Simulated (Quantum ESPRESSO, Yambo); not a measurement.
# Beyond one shot: PbF2 (1T monolayer), part 2 of 2

How far does self-consistency move the gap of PbF2 (1T monolayer)?

Quantum ESPRESSO 7.5 and Yambo 5.3.0; PBE and many-body steps on it, plane waves. Known limits of the many-body steps: not at the basis limit; no spin-orbit coupling.

So far. Step 5 (evGW0, cycle 1): Against G0W0 in Yambo (6×6×1 mesh, 65 bands, screening to 74.8 eV, Godby-Needs plasmon pole), the gap moves by +0.268 eV. Step 6 (evGW0, cycle 2): Against the cycle before, the gap moves by +0.027 eV.

## Step 7: evGW0, cycle 3

Level of this step: evGW0 on PBE, plane waves, norm-conserving pseudopotentials (Yambo).

File gw4.in:

```
HF_and_locXC
gw0
dyson
ppa
em1d
rim_cut
rim_w
RandQpts= 3000000
RandGvec= 100 RL
CUTGeo= "slab z"
RandGvecW= 9 RL
EXXRLvcs= 76 Ry
VXCRLvcs= 304 Ry
Chimod= "HARTREE"
% BndsRnXp
 1 | 65 |
%
NGsBlkXp= 5.5 Ry
% LongDrXp
 1 | 1 | 0 |
%
% GbndRnge
 1 | 65 |
%
DysSolver= "n"
ExtendOut
PPAPntXp= 27.21138 eV
% QPkrange
 1 | 7 | 12 | 23 |
%
GfnQPdb= "E < ./gw3_fix/ndb.QP"
```

The run is started by

```
> OMP_NUM_THREADS=1 mpirun -n 4 yambo -F gw4.in -J gw4,gw1_W -C gw4 > gw4.log
```

What it wrote:

```text
 Yambo, version 5.3.0

 [02] CORE Variables Setup
 =========================

  [... cell, symmetries and grids as in the set-up ...]

  [02.05] Energies & Occupations
  ==============================

  [X] === General ===
  [X] Electronic Temperature                        :  0.000000  0.000000 [eV K]
  [X] Bosonic    Temperature                        :  0.000000  0.000000 [eV K]
  [X] Finite Temperature mode                       : no
  [X] El. density                                   :  0.21663E+24 [cm-3]
[...]
Sx RL components                                 :  12589

  QP @ state[ 1 ] K range                          :   1   7
  QP @ state[ 1 ] b range                          :  12  23
  GF energies kind                                 : Perdew, Burke & Ernzerhof(X)+Perdew, Burke & Ernzerhof(C)+ E < ./gw1/ndb.QP + @E Fit+ E < ./gw2_fix/
  GF WF`s kind                                     : Perdew, Burke & Ernzerhof(X)+Perdew, Burke & Ernzerhof(C)
  Xs energies kind                                 : Perdew, Burke & Ernzerhof(X)+Perdew, Burke & Ernzerhof(C)
  Xs WF`s kind                                     : Perdew, Burke & Ernzerhof(X)+Perdew, Burke & Ernzerhof(C)

 [16] Game Over & Game summary
```

This step gave:

```yaml
quasiparticle_gap_on_the_mesh: 6.513 eV
gap_of_the_density_functional_on_the_mesh: 3.500 eV
k_of_the_valence_top: 0.3333, 0.3333, 0
k_of_the_conduction_bottom: 0, 0, 0
least_direct_quasiparticle_gap_on_the_computed_points: 7.704 eV
```

Against the cycle before, the gap moves by +0.003 eV.

The program's own table gives 6.814 eV, which is too large where the input levels are shifted: this version takes Σc at the unshifted level E₀, yet steps from the shifted one. The value above is the Newton step from E₀, E₀ + Z(Σc + Σx − Vxc), rebuilt from the printed columns.

## Step 8: evGW, cycle 1

This step: evGW on PBE, plane waves, norm-conserving pseudopotentials.

gw5.in, as its differences from gw4.in of step 7:

```diff
@@ -30,2 +30,3 @@
 %
-GfnQPdb= "E < ./gw3_fix/ndb.QP"
+GfnQPdb= "E < ./gw1/ndb.QP"
+XfnQPdb= "E < ./gw1/ndb.QP"
```

The run is started by

```
> OMP_NUM_THREADS=1 mpirun -n 4 yambo -F gw5.in -J gw5 -C gw5 > gw5.log
```

What it wrote:

```text
 Yambo, version 5.3.0

 [02] CORE Variables Setup
 =========================

  [... cell, symmetries and grids as in the set-up ...]

  [02.05] Energies & Occupations
  ==============================

  [X] === General ===
  [X] Electronic Temperature                        :  0.000000  0.000000 [eV K]
  [X] Bosonic    Temperature                        :  0.000000  0.000000 [eV K]
  [X] Finite Temperature mode                       : no
  [X] El. density                                   :  0.21663E+24 [cm-3]
[...]
Sx RL components                                 :  12589

  QP @ state[ 1 ] K range                          :   1   7
  QP @ state[ 1 ] b range                          :  12  23
  GF energies kind                                 : Perdew, Burke & Ernzerhof(X)+Perdew, Burke & Ernzerhof(C)+ E < ./gw1/ndb.QP + @E Fit
  GF WF`s kind                                     : Perdew, Burke & Ernzerhof(X)+Perdew, Burke & Ernzerhof(C)
  Xs energies kind                                 : Perdew, Burke & Ernzerhof(X)+Perdew, Burke & Ernzerhof(C)
  Xs WF`s kind                                     : Perdew, Burke & Ernzerhof(X)+Perdew, Burke & Ernzerhof(C)

 [18] Game Over & Game summary
```

Numbers from this step:

```
quasiparticle gap on the mesh                         : 7.031 eV
gap of the density functional on the mesh             : 3.500 eV
k of the valence top                                  : 0.3333, 0.3333, 0
k of the conduction bottom                            : 0, 0, 0
least direct quasiparticle gap on the computed points : 8.207 eV
```

Against G0W0 in Yambo (6×6×1 mesh, 65 bands, screening to 74.8 eV, Godby-Needs plasmon pole), the gap moves by +0.816 eV.

The program's own table gives 7.255 eV, which is too large where the input levels are shifted: this version takes Σc at the unshifted level E₀, yet steps from the shifted one. The value above is the Newton step from E₀, E₀ + Z(Σc + Σx − Vxc), rebuilt from the printed columns.

## Step 9: evGW, cycle 2

gw6.in, as its differences from gw5.in of step 8:

```diff
@@ -30,3 +30,3 @@
 %
-GfnQPdb= "E < ./gw1/ndb.QP"
-XfnQPdb= "E < ./gw1/ndb.QP"
+GfnQPdb= "E < ./gw5_fix/ndb.QP"
+XfnQPdb= "E < ./gw5_fix/ndb.QP"
```

The run is started by

```
> OMP_NUM_THREADS=1 mpirun -n 4 yambo -F gw6.in -J gw6 -C gw6 > gw6.log
```

What it wrote:

```text
 Yambo, version 5.3.0

 [02] CORE Variables Setup
 =========================

  [... cell, symmetries and grids as in the set-up ...]

  [02.05] Energies & Occupations
  ==============================

  [X] === General ===
  [X] Electronic Temperature                        :  0.000000  0.000000 [eV K]
  [X] Bosonic    Temperature                        :  0.000000  0.000000 [eV K]
  [X] Finite Temperature mode                       : no
  [X] El. density                                   :  0.21663E+24 [cm-3]
[...]
Sx RL components                                 :  12589

  QP @ state[ 1 ] K range                          :   1   7
  QP @ state[ 1 ] b range                          :  12  23
  GF energies kind                                 : Perdew, Burke & Ernzerhof(X)+Perdew, Burke & Ernzerhof(C)+ E < ./gw1/ndb.QP + @E Fit+ E < ./gw5_fix/
  GF WF`s kind                                     : Perdew, Burke & Ernzerhof(X)+Perdew, Burke & Ernzerhof(C)
  Xs energies kind                                 : Perdew, Burke & Ernzerhof(X)+Perdew, Burke & Ernzerhof(C)
  Xs WF`s kind                                     : Perdew, Burke & Ernzerhof(X)+Perdew, Burke & Ernzerhof(C)

 [18] Game Over & Game summary
```

Numbers from this step:

- quasiparticle gap on the mesh: 7.239 eV
- gap of the density functional on the mesh: 3.500 eV
- k of the valence top: 0.3333, 0.3333, 0
- k of the conduction bottom: 0, 0, 0
- least direct quasiparticle gap on the computed points: 8.414 eV

Against the cycle before, the gap moves by +0.208 eV.

The program's own table gives 7.501 eV, which is too large where the input levels are shifted: this version takes Σc at the unshifted level E₀, yet steps from the shifted one. The value above is the Newton step from E₀, E₀ + Z(Σc + Σx − Vxc), rebuilt from the printed columns.

## Step 10: evGW, cycle 3

gw7.in, as its differences from gw6.in of step 9:

```diff
@@ -30,3 +30,3 @@
 %
-GfnQPdb= "E < ./gw5_fix/ndb.QP"
-XfnQPdb= "E < ./gw5_fix/ndb.QP"
+GfnQPdb= "E < ./gw6_fix/ndb.QP"
+XfnQPdb= "E < ./gw6_fix/ndb.QP"
```

The run is started by

```
> OMP_NUM_THREADS=1 mpirun -n 4 yambo -F gw7.in -J gw7 -C gw7 > gw7.log
```

What it wrote:

```text
 Yambo, version 5.3.0

 [02] CORE Variables Setup
 =========================

  [... cell, symmetries and grids as in the set-up ...]

  [02.05] Energies & Occupations
  ==============================

  [X] === General ===
  [X] Electronic Temperature                        :  0.000000  0.000000 [eV K]
  [X] Bosonic    Temperature                        :  0.000000  0.000000 [eV K]
  [X] Finite Temperature mode                       : no
  [X] El. density                                   :  0.21663E+24 [cm-3]
[...]
Sx RL components                                 :  12589

  QP @ state[ 1 ] K range                          :   1   7
  QP @ state[ 1 ] b range                          :  12  23
  GF energies kind                                 : Perdew, Burke & Ernzerhof(X)+Perdew, Burke & Ernzerhof(C)+ E < ./gw1/ndb.QP + @E Fit+ E < ./gw5_fix/
  GF WF`s kind                                     : Perdew, Burke & Ernzerhof(X)+Perdew, Burke & Ernzerhof(C)
  Xs energies kind                                 : Perdew, Burke & Ernzerhof(X)+Perdew, Burke & Ernzerhof(C)
  Xs WF`s kind                                     : Perdew, Burke & Ernzerhof(X)+Perdew, Burke & Ernzerhof(C)

 [18] Game Over & Game summary
```

This step gave:

* quasiparticle gap on the mesh: 7.291 eV
* gap of the density functional on the mesh: 3.500 eV
* k of the valence top: 0.3333, 0.3333, 0
* k of the conduction bottom: 0, 0, 0
* least direct quasiparticle gap on the computed points: 8.465 eV

Against the cycle before, the gap moves by +0.052 eV.

The program's own table gives 7.562 eV, which is too large where the input levels are shifted: this version takes Σc at the unshifted level E₀, yet steps from the shifted one. The value above is the Newton step from E₀, E₀ + Z(Σc + Σx − Vxc), rebuilt from the printed columns.

## Step 11: evGW, cycle 4

gw8.in, as its differences from gw7.in of step 10:

```diff
@@ -30,3 +30,3 @@
 %
-GfnQPdb= "E < ./gw6_fix/ndb.QP"
-XfnQPdb= "E < ./gw6_fix/ndb.QP"
+GfnQPdb= "E < ./gw7_fix/ndb.QP"
+XfnQPdb= "E < ./gw7_fix/ndb.QP"
```

The run is started by

```
> OMP_NUM_THREADS=1 mpirun -n 4 yambo -F gw8.in -J gw8 -C gw8 > gw8.log
```

What it wrote:

```text
 Yambo, version 5.3.0

 [02] CORE Variables Setup
 =========================

  [... cell, symmetries and grids as in the set-up ...]

  [02.05] Energies & Occupations
  ==============================

  [X] === General ===
  [X] Electronic Temperature                        :  0.000000  0.000000 [eV K]
  [X] Bosonic    Temperature                        :  0.000000  0.000000 [eV K]
  [X] Finite Temperature mode                       : no
  [X] El. density                                   :  0.21663E+24 [cm-3]
[...]
Sx RL components                                 :  12589

  QP @ state[ 1 ] K range                          :   1   7
  QP @ state[ 1 ] b range                          :  12  23
  GF energies kind                                 : Perdew, Burke & Ernzerhof(X)+Perdew, Burke & Ernzerhof(C)+ E < ./gw1/ndb.QP + @E Fit+ E < ./gw5_fix/
  GF WF`s kind                                     : Perdew, Burke & Ernzerhof(X)+Perdew, Burke & Ernzerhof(C)
  Xs energies kind                                 : Perdew, Burke & Ernzerhof(X)+Perdew, Burke & Ernzerhof(C)
  Xs WF`s kind                                     : Perdew, Burke & Ernzerhof(X)+Perdew, Burke & Ernzerhof(C)

 [18] Game Over & Game summary
```

Numbers from this step:

* quasiparticle gap on the mesh: 7.303 eV
* gap of the density functional on the mesh: 3.500 eV
* k of the valence top: 0.3333, 0.3333, 0
* k of the conduction bottom: 0, 0, 0
* least direct quasiparticle gap on the computed points: 8.477 eV

Against the cycle before, the gap moves by +0.013 eV.

The program's own table gives 7.576 eV, which is too large where the input levels are shifted: this version takes Σc at the unshifted level E₀, yet steps from the shifted one. The value above is the Newton step from E₀, E₀ + Z(Σc + Σx − Vxc), rebuilt from the printed columns.

## Step 12: evGW, cycle 5

gw9.in, as its differences from gw8.in of step 11:

```diff
@@ -30,3 +30,3 @@
 %
-GfnQPdb= "E < ./gw7_fix/ndb.QP"
-XfnQPdb= "E < ./gw7_fix/ndb.QP"
+GfnQPdb= "E < ./gw8_fix/ndb.QP"
+XfnQPdb= "E < ./gw8_fix/ndb.QP"
```

The run is started by

```
> OMP_NUM_THREADS=1 mpirun -n 4 yambo -F gw9.in -J gw9 -C gw9 > gw9.log
```

What it wrote:

```text
 Yambo, version 5.3.0

 [02] CORE Variables Setup
 =========================

  [... cell, symmetries and grids as in the set-up ...]

  [02.05] Energies & Occupations
  ==============================

  [X] === General ===
  [X] Electronic Temperature                        :  0.000000  0.000000 [eV K]
  [X] Bosonic    Temperature                        :  0.000000  0.000000 [eV K]
  [X] Finite Temperature mode                       : no
  [X] El. density                                   :  0.21663E+24 [cm-3]
[...]
Sx RL components                                 :  12589

  QP @ state[ 1 ] K range                          :   1   7
  QP @ state[ 1 ] b range                          :  12  23
  GF energies kind                                 : Perdew, Burke & Ernzerhof(X)+Perdew, Burke & Ernzerhof(C)+ E < ./gw1/ndb.QP + @E Fit+ E < ./gw5_fix/
  GF WF`s kind                                     : Perdew, Burke & Ernzerhof(X)+Perdew, Burke & Ernzerhof(C)
  Xs energies kind                                 : Perdew, Burke & Ernzerhof(X)+Perdew, Burke & Ernzerhof(C)
  Xs WF`s kind                                     : Perdew, Burke & Ernzerhof(X)+Perdew, Burke & Ernzerhof(C)

 [18] Game Over & Game summary
```

Numbers from this step:

```
quasiparticle gap on the mesh                         : 7.306 eV
gap of the density functional on the mesh             : 3.500 eV
k of the valence top                                  : 0.3333, 0.3333, 0
k of the conduction bottom                            : 0, 0, 0
least direct quasiparticle gap on the computed points : 8.480 eV
```

Against the cycle before, the gap moves by +0.003 eV.

The program's own table gives 7.580 eV, which is too large where the input levels are shifted: this version takes Σc at the unshifted level E₀, yet steps from the shifted one. The value above is the Newton step from E₀, E₀ + Z(Σc + Σx − Vxc), rebuilt from the printed columns.

## Step 13: The runs together

```csv
run,mesh,bands,screening cutoff (eV),DFT gap (eV),gap on the mesh (eV),direct (eV)
G0W0,6×6×1,65,74.8,3.500,6.214,7.376
"evGW0, cycle 1",6×6×1,65,74.8,3.500,6.482,7.672
"evGW0, cycle 2",6×6×1,65,74.8,3.500,6.509,7.701
"evGW0, cycle 3",6×6×1,65,74.8,3.500,6.513,7.704
"evGW, cycle 1",6×6×1,65,74.8,3.500,7.031,8.207
"evGW, cycle 2",6×6×1,65,74.8,3.500,7.239,8.414
"evGW, cycle 3",6×6×1,65,74.8,3.500,7.291,8.465
"evGW, cycle 4",6×6×1,65,74.8,3.500,7.303,8.477
"evGW, cycle 5",6×6×1,65,74.8,3.500,7.306,8.480
```

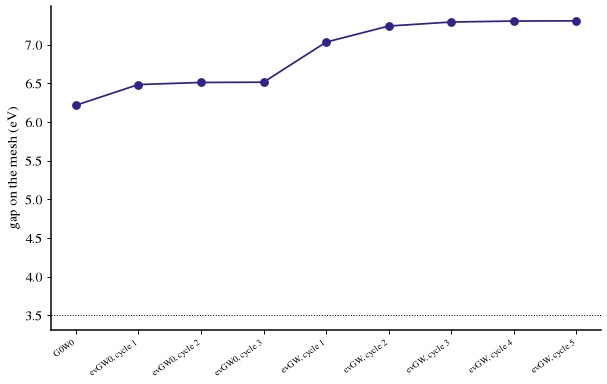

The gap through the cycles; the dotted line is the starting gap.

## Step 14: Outcome

| Item | Value |
| --- | --- |
| G0W0 | 6.214 eV |
| evGW0, cycle 1 | 6.482 eV |
| evGW0, cycle 2 | 6.509 eV |
| evGW0, cycle 3 | 6.513 eV |
| evGW, cycle 1 | 7.031 eV |
| evGW, cycle 2 | 7.239 eV |
| evGW, cycle 3 | 7.291 eV |
| evGW, cycle 4 | 7.303 eV |
| evGW, cycle 5 | 7.306 eV |
| known limits | not at the basis limit; no spin-orbit coupling |

What this shows: evGW0 ends at 6.51 eV, +0.30 eV from G0W0, after 3 cycles; the last moved the gap by 0.003 eV. evGW ends at 7.31 eV, +1.09 eV from G0W0, after 5 cycles; the last moved the gap by 0.003 eV. Bands and cutoff are finite, so the gap is not at the basis limit. The miss can reach some tenths of an eV and take either sign; the mesh is an error of its own. Where an edge is built on 6p states of lead, bismuth or thallium, scalar-relativistic gaps usually stand too wide, by a few tenths to over one eV. The many-body steps are scalar-relativistic: spin-orbit coupling is not in them.

[Paths, hosts, dates, memory and timing lines, banners, echoed tables and standing remarks are left out of the program output.]

[Logs are printed without paths, hosts, clocks, repeated set-up lines and the standing remarks that a program may print on its own settings, such as how far it seeks lower states.]

[Runs of the session that timed out or met a known fault of the program may be left out.]

[Hosts, paths, dates, database ids (printed as entryN), source tags and the programs' standing remarks are cut or masked in the printed files.]
